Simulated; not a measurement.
**Be2H4 ((HBe-mu-H)2) at 6 levels**

We compute a comparison of 6 runs (PBE/STO-3G, UB3LYP/STO-3G, wB97M-V/STO-3G, CCSDT/STO-3G, CCSD(T)/STO-3G, UCCSD(T)/STO-3G) of Be2H4 ((HBe-mu-H)2). 

Program for the calculation: unnamed code.

28 further runs of the same task are left out: 28 set aside as unsound or not needed.

### 1 The molecule

Be2H4 has 6 atoms, charge 0, and is taken as a singlet. The H5–Be4 distance was set to 1.616 Å, away from the relaxed value.

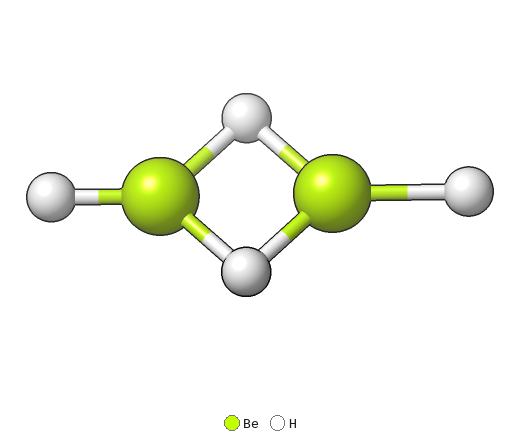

The structure, seen from a chosen angle (beryllium green, hydrogen white).

### 2 The energy at PBE/STO-3G (run 1)

Contents of job.yaml:

```yaml
crystal:
  periodic: [false, false, false]
  atoms:
    - {symbol: Be, position_ang: [-0.613265, 1.192522, 0.109679]}
    - {symbol: H, position_ang: [-1.194405, 2.340522, 0.226419]}
    - {symbol: H, position_ang: [-1.092285, -0.202228, 0.103499]}
    - {symbol: Be, position_ang: [0.320065, -0.617698, -0.061241]}
    - {symbol: H, position_ang: [1.050010, -2.053650, -0.189130]}
    - {symbol: H, position_ang: [0.799905, 0.776542, -0.061331]}
basis:
  gaussian:
    orbitals: STO-3G
hamiltonian:
  xc: pbe
accuracy: high
```

Launch:

```
$ dft run job.yaml --threads 1 --pin off --max-ram 2610MiB --events-out events.jsonl --progress --plain --runs-dir runs
```

What it wrote:

```text
Warning: RAYON_NUM_THREADS=1 ignored (pool sized by the plan → 1); use --threads N
Functional definition: PBE
  name "PBE"
  parameter kappa = 0.804
  parameter beta = 0.06672455060314922
  exchange = pbe_x(kappa = kappa, mu = beta*pi^2/3)
  correlation = pbe_c(beta = beta)
228 factors; integrals over basis functions are off by at most 1.0e-9 eV
mean field evaluation 1: about -852.6786 eV, gradient 6.3e0 eV
mean field evaluation 2: about -852.7397 eV, gradient 4.9e0 eV
mean field evaluation 4: about -852.8683 eV, gradient 8.8e-2 eV
mean field evaluation 8: about -852.7657 eV, gradient 1.1e-3 eV
mean field -852.76567286 eV, -31.3385604524 hartree, gradient 7.6e-8 eV, S^2 0.000000; 0 other end points of the search recorded, 0 dependent functions left out
reference -852.76567566 eV, -31.3385605552 hartree; 6, 6 occupied and 8, 8 virtual orbitals, 228 factors
Total energy: -852.76567566 eV, -31.3385605552 hartree
```

Wall time 0.89 s (1 thread of Arm Neoverse V1, shared host).

### 3 The energy at UB3LYP/STO-3G (run 2)

Contents of input.yaml:

```yaml
crystal:
  periodic: [false, false, false]
  atoms:
    - {symbol: Be, position_ang: [-0.613265, 1.192522, 0.109679]}
    - {symbol: H, position_ang: [-1.194405, 2.340522, 0.226419]}
    - {symbol: H, position_ang: [-1.092285, -0.202228, 0.103499]}
    - {symbol: Be, position_ang: [0.320065, -0.617698, -0.061241]}
    - {symbol: H, position_ang: [1.050010, -2.053650, -0.189130]}
    - {symbol: H, position_ang: [0.799905, 0.776542, -0.061331]}
basis:
  gaussian:
    orbitals: STO-3G
magnetization:
  spin_polarized: true
hamiltonian:
  xc: {name: B3LYP}
accuracy: high
```

Launch:

```
$ dft run input.yaml --threads 1 --pin off --max-ram 2610MiB --events-out events.jsonl --progress --plain --runs-dir runs
```

What it wrote:

```text
Warning: RAYON_NUM_THREADS=1 ignored (pool sized by the plan → 1); use --threads N
Functional definition: B3LYP
  name "B3LYP"
  parameter a0 = 0.2
  parameter ax = 0.72
  parameter ac = 0.81
  exchange = (1 - a0 - ax)*slater_x + ax*b88_x + a0*exact_x
  correlation = (1 - ac)*vwn_rpa_c + ac*lyp_c
228 factors; integrals over basis functions are off by at most 1.0e-9 eV
mean field evaluation 1: about -855.5897 eV, gradient 4.5e0 eV
mean field evaluation 2: about -855.7499 eV, gradient 1.9e0 eV
mean field evaluation 4: about -855.7892 eV, gradient 6.5e-2 eV
mean field evaluation 8: about -855.7015 eV, gradient 1.0e-3 eV
mean field -855.70147502 eV, -31.4464491916 hartree, gradient 5.4e-8 eV, S^2 0.000000; 0 other end points of the search recorded, 0 dependent functions left out
reference -855.70150924 eV, -31.4464504494 hartree; 6, 6 occupied and 8, 8 virtual orbitals, 228 factors
Total energy: -855.70150924 eV, -31.4464504494 hartree
```

Wall time 1.5 s (1 thread of Arm Neoverse V1, shared host); peak memory 0.12 GiB.

Run 3 isn't shown in full; the table further down has it.

### 4 A single-point energy at CCSDT/STO-3G (run 4)

Contents of molecule.yaml:

```yaml
crystal:
  periodic: [false, false, false]
  atoms:
    - symbol: Be
      position_ang: [-0.613265, 1.192522, 0.109679]
    - symbol: H
      position_ang: [-1.194405, 2.340522, 0.226419]
    - symbol: H
      position_ang: [-1.092285, -0.202228, 0.103499]
    - symbol: Be
      position_ang: [0.320065, -0.617698, -0.061241]
    - symbol: H
      position_ang: [1.050010, -2.053650, -0.189130]
    - symbol: H
      position_ang: [0.799905, 0.776542, -0.061331]
basis:
  gaussian:
    orbitals: STO-3G
correlation:
  method: ccsdt
  frozen_orbitals: {Be: 0, H: 0}
accuracy: high
scf:
  omitted_lower_state_checks: [cluster_reference, increment]
```

Launch:

```
$ dft run molecule.yaml --threads 1 --pin off --max-ram 2610MiB --events-out events.jsonl --progress --plain --runs-dir runs
```

What it wrote:

```text
Warning: RAYON_NUM_THREADS=1 ignored (pool sized by the plan → 1); use --threads N
[... 35 lines left out ...]
Total energy: -849.10583361 eV, -31.2040638406 hartree
Checks for a lower state left out: cluster_reference, increment
```

It took 0.32 s on 1 thread of Arm Neoverse V1, shared host.

Run 5 isn't shown in full; the table further down has it.

### 5 The energy at UCCSD(T)/STO-3G (run 6)

Changes to job.yaml since step 2:

```diff
@@ -12,4 +12,10 @@
     orbitals: STO-3G
-hamiltonian:
-  xc: pbe
+magnetization:
+  spin_polarized: true
+  initial_magnetization: 0
+correlation:
+  method: ccsd_t
+  frozen_orbitals: {Be: 0, H: 0}
 accuracy: high
+scf:
+  omitted_lower_state_checks: [cluster_reference, increment]
```

Launch:

```
$ dft run job.yaml --threads 1 --pin off --max-ram 2610MiB --events-out events.jsonl --progress --plain --runs-dir runs
```

What it wrote:

```text
Warning: RAYON_NUM_THREADS=1 ignored (pool sized by the plan → 1); use --threads N
[... 32 lines left out ...]
Total energy: -849.09571221 eV, -31.2036918859 hartree
Checks for a lower state left out: cluster_reference, increment
```

It took 0.18 s on 1 thread of Arm Neoverse V1, shared host.

### 6 The series

| run | level | frozen core orbitals | energy (Eh) | wall time |
| --- | --- | --- | --- | --- |
| 1 | PBE/STO-3G | – | -31.338561 | 0.89 s |
| 2 | UB3LYP/STO-3G | – | -31.446450 | 1.5 s |
| 3 | wB97M-V/STO-3G | – | -31.394012 | 15 s |
| 4 | CCSDT/STO-3G | 0 | -31.204064 | 0.32 s |
| 5 | CCSD(T)/STO-3G | 0 | -31.203692 | 0.12 s |
| 6 | UCCSD(T)/STO-3G | 0 | -31.203692 | 0.18 s |

### 7 What came out

```
                 quantity         value
      run 6: total energy  -31.20369 Eh
run 6: correlation energy     -82.8 mEh
    run 6: (T) correction     -0.87 mEh
     run 6: T1 diagnostic         0.005
```

**Reading.** Totals of different functionals can't be ranked against each other. In runs 1, 2, 3, 4, 5, 6 the basis is minimal, so the values are rough. All runs together took 18 s, the longest 15 s.
